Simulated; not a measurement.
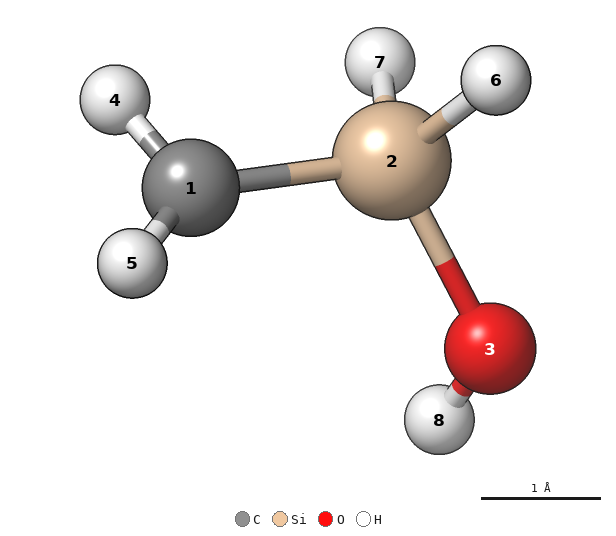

Source: calculation with the program.

Numbered structure. Charge 0, doublet. Geometry: moved along internal coordinates away from the minimum.

Give the bond lengths.

| bond | length (Å) | order |
| --- | --- | --- |
| C1–Si2 | 1.840 | single |
| C1–H4 | 1.086 | single |
| C1–H5 | 1.087 | single |
| Si2–O3 | 1.826 | single |
| Si2–H6 | 1.485 | single |
| Si2–H7 | 1.490 | single |
| O3–H8 | 0.958 | single |

Cost: the PBE-D4/def2-TZVPP run behind this (8 atoms in its input) needed 2.5 s on 4 threads (processor not recorded). The program was a development build.
